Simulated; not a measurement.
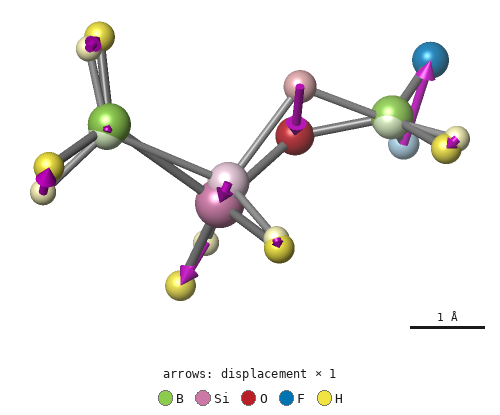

This is a relaxation of B2SiH5OF (coarse preliminary run). The starting structure is drawn faded, the final one solid; purple arrows show the displacements, at their true length. The two geometries are superimposed by the best rigid fit.

A ball-and-stick model, seen at a tilt.

The start comes from a force field.

Method: RKS PBE-D4/def2-SVP. Settings: force threshold 0.03 eV/Å; at most 200 steps.

Q: What happened in the run?

A: The atom that moves furthest after the best rigid fit is the F atom (1.26 Å). Largest moves by element: F 1.26 Å, O 0.94 Å, H 0.72 Å, Si 0.31 Å, B 0.10 Å. Among the contacts that change: B–F 1.438 → 1.336 Å, H–Si 1.427 → 1.512 Å, B–O 1.434 → 1.352 Å, B–Si 1.934 → 2.006 Å. Among the angles between lasting bonds that change: Si–O–B 110.1° → 132.3°, O–B–H 117.3° → 123.4°, B–Si–O 108.0° → 113.0°. Among other motions, groups turn about B–O by about 90°, O–Si by about 60°. Over 11 accepted moves (12 points after the start) the energy falls by 86.3 kJ/mol. Largest force component: 3.1 eV/Å at the start, 0.023 eV/Å at the end. The line search rejected the trial step at point 9 of the run, counted from 0.

A run of the calculation behind this (10 atoms in its input) took 23 s (wall time) on 4 threads of Arm Neoverse N1. Command: `dft run in.yaml --threads 4 --pin off --events-out ev --progress --plain --max-ram 10444MiB`. The host was shared, and the program was a development build.
